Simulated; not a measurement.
**CH₄BLiSi: density, localisation and related maps**

The calculation's input:

```
crystal:
  periodic: [false, false, false]
  atoms:
    - {symbol: C, position_ang: [0.983571, -0.623985, 2.024547]}
    - {symbol: B, position_ang: [0.346766, 0.200467, 0.952937]}
    - {symbol: Li, position_ang: [-1.604565, 0.380347, 2.580001]}
    - {symbol: Si, position_ang: [0.130524, -0.940786, 3.567166]}
    - {symbol: H, position_ang: [1.005556, -1.794303, 4.456166]}
    - {symbol: H, position_ang: [1.983423, -1.015717, 1.816377]}
    - {symbol: H, position_ang: [0.827099, 0.472719, -0.110856]}
    - {symbol: H, position_ang: [-0.780772, 0.705309, 1.055352]}
basis:
  gaussian: {orbitals: def2-TZVPD}
hamiltonian: {xc: {name: PBE0}}
output: {forces: true, orbitals: {seedname: orbitals}}
```

Run with:

```sh
dft run input.yaml --threads 1 --pin off --max-ram 2610MiB --events-out events.jsonl --progress --plain --runs-dir runs
```

Geometry: B3LYP/6-31G*.

Computed with an electronic-structure code, isolated molecule in a Gaussian basis; Kohn-Sham density functional theory, functional PBE0.

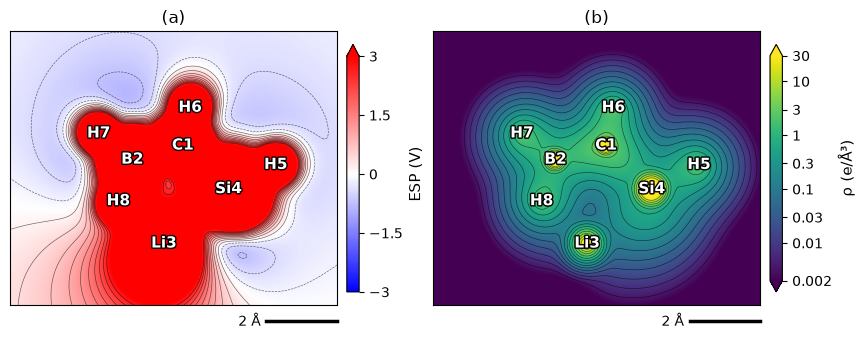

Figure 1. (a) molecular electrostatic potential; (b) total electron density on the molecular plane.

Question: Describe what can be read from this map.

Answer: The section cuts through C, B, Li, Si and H sites.
C–B (1.49 Å): the density is about 1.6 e/Å³ at the midpoint.
C–Si (1.79 Å): ρ is about 1 e/Å³ halfway.
Li–Si (2.39 Å): the density is about 0.29 e/Å³ at the midpoint.
Li–B (2.55 Å): ρ at the midpoint is about 0.25 e/Å³.
C–H (1.09 Å): ρ is about 1.9 e/Å³ halfway.
Outside the dense part of the molecule the potential is most negative (−0.9 V) near H7.

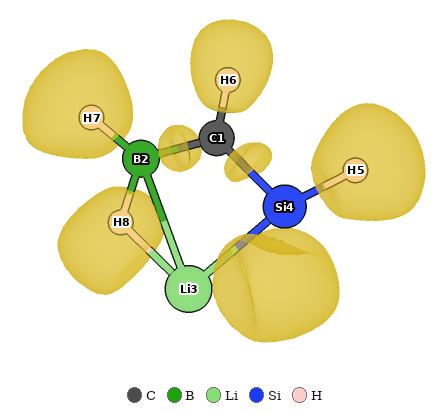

Figure 2. Isosurface of the ELF at 0.85 (yellow), seen at a tilt. Only the valence region is drawn (cores and ρ < 0.01 e/Å³ removed).

Question: What do the ELF domains correspond to?

Answer: At this value the surface marks out one region between bonded B–C atoms (shared pairs), one region between bonded C–Si atoms (shared pairs), four regions around hydrogen nuclei and one lobe on Si, pointing away from the bonds (lone pairs). Along the contacts the grid gives the following. C–B (1.49 Å): the ELF peaks at about 0.95 between the atoms (a covalent bond). C–Si (1.79 Å): the ELF peaks at about 0.95 between the atoms, as expected for localised, covalent bonding.

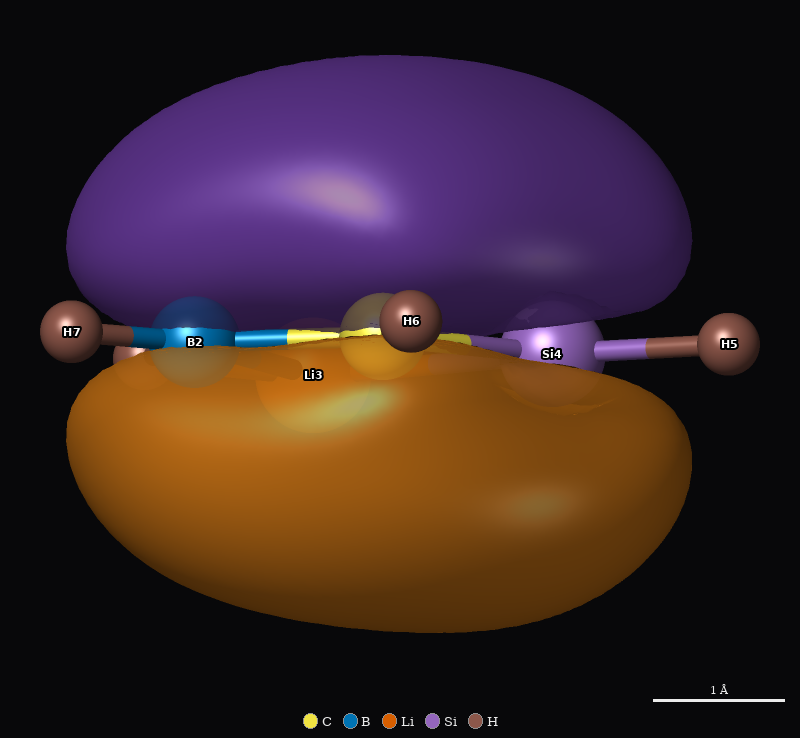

Figure 3. The HOMO−1 at ±0.06 Å⁻³ᐟ² (orange and purple are the two phases), seen from one side.

Question: Describe this orbital and give its energy.

Answer: It lies mainly on C1 (about 45 %), Si4 (about 25 %) and B2 (about 20 %); it changes sign across the molecular plane (π type); π-bonding across C1–B2 and C1–Si4. Its energy is −6.63 eV.

Timing: the run behind this (8 atoms in its input) took 7.2 s of wall time on one thread of Arm Neoverse V1. The host was shared, so the time is rough. The program was a development build.
